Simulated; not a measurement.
# Infrared lines of PbO

PbO (space group F4̄3m, No. 216), a = 5.664 Å. Zone-centre modes computed with PBE by linear response, at the computed lattice constants. Each line is drawn with a width of 6 cm⁻¹, chosen for the plot; the lines are those of transverse modes, and the longitudinal ones of polar modes lie higher.

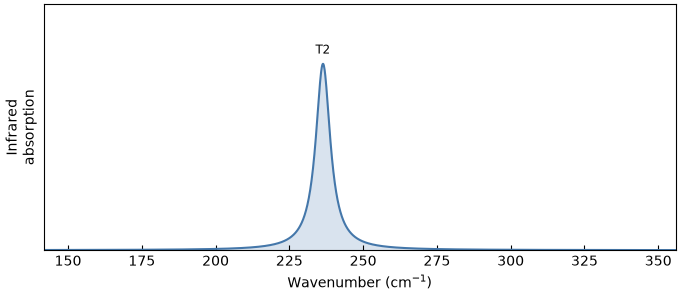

With two atoms in the primitive cell there are 3 optical modes. The two transverse ones lie at 236.4 cm⁻¹; the longitudinal one is lifted by its electric field. The vibrations raise the dielectric constant from 7.43 (electrons alone) to 13.91. By the Lyddane–Sachs–Teller relation the longitudinal partner of the single infrared mode then lies at 324 cm⁻¹.

The structure was drawn up for calculations; no measured crystal of this kind stands behind it.

Cost of the run (DFPT phonons, PBE, PbO, 2 atoms, k-mesh 12×12×12, cutoff 420 eV): 71 s of wall time on 2 threads of Arm Neoverse V2, shared host.
